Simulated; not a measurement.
A series of calculations on CH5AsO

**1. Relaxation**

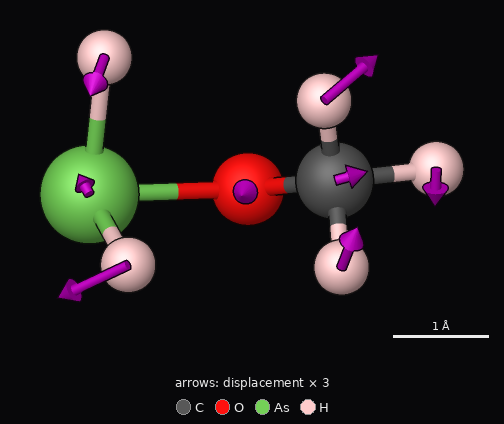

A relaxation of CH$_{5}$AsO. The starting structure is drawn; purple arrows show the displacements, magnified 3 times. The two geometries are superimposed by the best rigid fit.

The picture is a ball-and-stick view, seen at a tilt.

The run was meant to prepare an end point of a later path (inversion) calculation, from a guessed geometry; whether the relaxed structure still is that end point isn't judged here.

These are results of an electronic-structure code, RKS PBE0/def2-SVP, not measurements. (no spin polarisation; force threshold 0.015 eV/Å; at most 40 steps)

> What did the optimiser do to the structure, and how much energy did it gain?

After 6 geometry steps the energy has fallen by 0.370 eV. The largest force component goes from 3.1 to 0.009 eV/Å. The atom that moves furthest after the best rigid fit is an H atom (0.32 Å). By element the largest moves are H 0.32 Å, O 0.13 Å, C 0.12 Å, As 0.09 Å. Among the contacts that change: C–H 1.185 → 1.102 Å, As–H 1.619 → 1.541 Å, As–O 1.838 → 1.791 Å, C–H 1.074 → 1.108 Å. Among the angles between lasting bonds that change: C–O–As 106.7° → 119.3°, O–C–H 116.3° → 112.2°, O–As–H 94.1° → 97.6°.

**2. Relaxation**

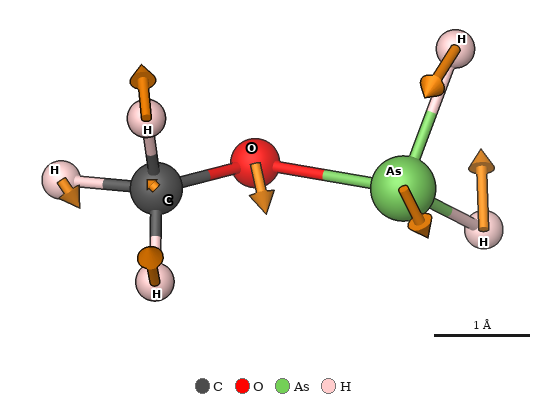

This is a relaxation of CH₅AsO. The starting structure is drawn; orange arrows show the displacements, 3 times their true length. The two geometries are superimposed by the best rigid fit.

A ball-and-stick model, seen at a tilt.

The run was meant to prepare an end point of a later path (inversion) calculation, from a guessed geometry; whether the relaxed structure still is that end point isn't judged here.

Computed with an electronic-structure code, RKS PBE0/def2-SVP.

Input file:
```yaml
crystal:
  periodic: [false, false, false]
  atoms:
    - { symbol: C, position_ang: [-0.3971, 0.7605, -0.2039] }
    - { symbol: O, position_ang: [-0.8587, -0.1192, 0.7597] }
    - { symbol: As, position_ang: [0.2202, -1.6048, 0.6795] }
    - { symbol: H, position_ang: [-0.5698, 0.4213, -1.2383] }
    - { symbol: H, position_ang: [0.6283, 1.0662, -0.1159] }
    - { symbol: H, position_ang: [-1.0388, 1.7508, -0.0964] }
    - { symbol: H, position_ang: [0.04053, -1.96242, 2.24784] }
    - { symbol: H, position_ang: [-0.88985, -2.64521, 0.28267] }
basis:
  gaussian: { orbitals: def2-SVP }
hamiltonian:
  xc: pbe0
relax:
  f_tol: 0.015
  max_steps: 40
output:
  orbitals: {}
```

Launched with:
```bash
dft run input.yaml --threads 1 --pin off --max-ram 2048MiB --backend cpu --events-out ev --progress --plain --runs-dir out
```

Which element moves most?

Answer. Hydrogen: up to 0.32 Å, against 0.24 Å for arsenic.

What did the optimiser do to the structure, and how much energy did it gain?

Answer. The largest move after the best rigid fit is that of H7, 0.32 Å. By element the largest moves are H 0.32 Å, As 0.24 Å, O 0.19 Å, C 0.05 Å. Among the contacts that change: As3–H7 1.619 → 1.525 Å, C1–H6 1.185 → 1.101 Å, C1–H5 1.074 → 1.108 Å, As3–H8 1.572 → 1.539 Å. Among the angles between lasting bonds that change: C1–O2–As3 106.7° → 116.2°, O2–C1–H5 116.3° → 113.0°, H4–C1–H6 104.9° → 107.7°. Among other motions, groups turn about O2–As3 by about 25°. After 13 accepted moves (16 points after the start) the energy has fallen by 0.294 eV. The largest force component goes from 2.7 to 0.0079 eV/Å. The line search rejected the trial steps at points 6, 9, 11 of the run, counted from 0. The forces were under the threshold at step 8 (counted from 0), but the run went on from there.

**3. Path**

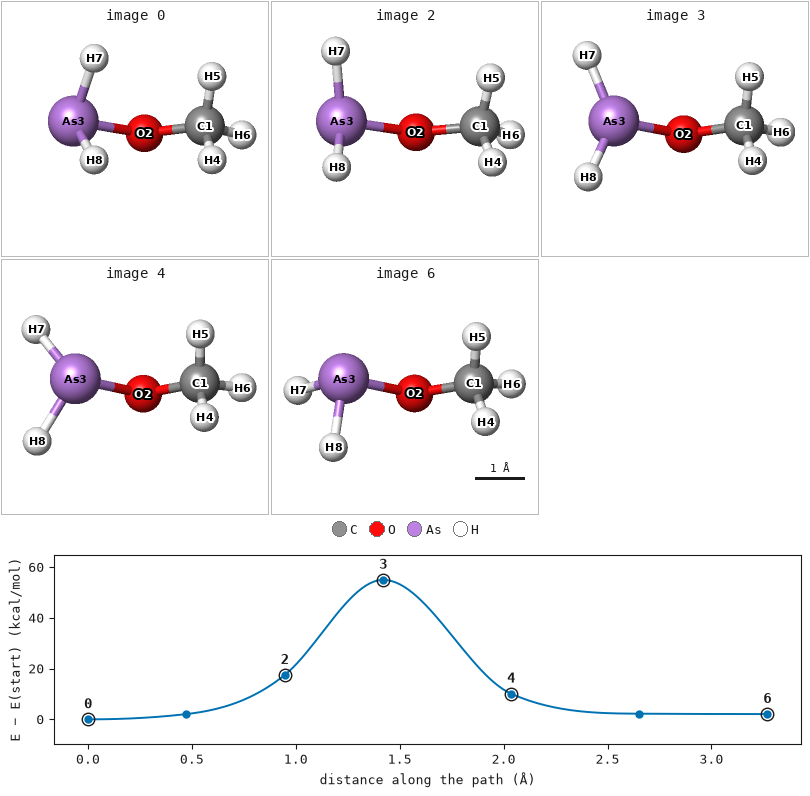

A search for the minimum-energy path of CH₅AsO by the nudged elastic band. Images are numbered from 0 (start) to 6 (end). Style: ball-and-stick. Shown at a tilt.

Level of theory: RKS PBE0/def2-SVP. Run with 5 movable images; climbing image; force threshold 0.05 eV/Å; iteration limit 60; starting path through a guess of the saddle point.

Q: What happens along the path, and what is the barrier?

A: The motion is an umbrella inversion at As3. No bond forms or breaks between the ends. Among the angles between lasting bonds that change up to the highest image: H7–As3–H8 90.2° → 127.5°, O2–As3–H8 97.6° → 116.6°. Forward barrier 55.0 kcal/mol, backward barrier 52.9 kcal/mol, with image 3 at the top; the reaction energy is +2.1 kcal/mol. The band converged in 10 iterations, with a climbing image at the top. At the top, the vibrational analysis gives one imaginary mode (1197i cm⁻¹), as a transition state must have.

Cost: 2.7 min on 1 thread of Arm Neoverse V1 (shared host), peak memory 0.17 GiB.
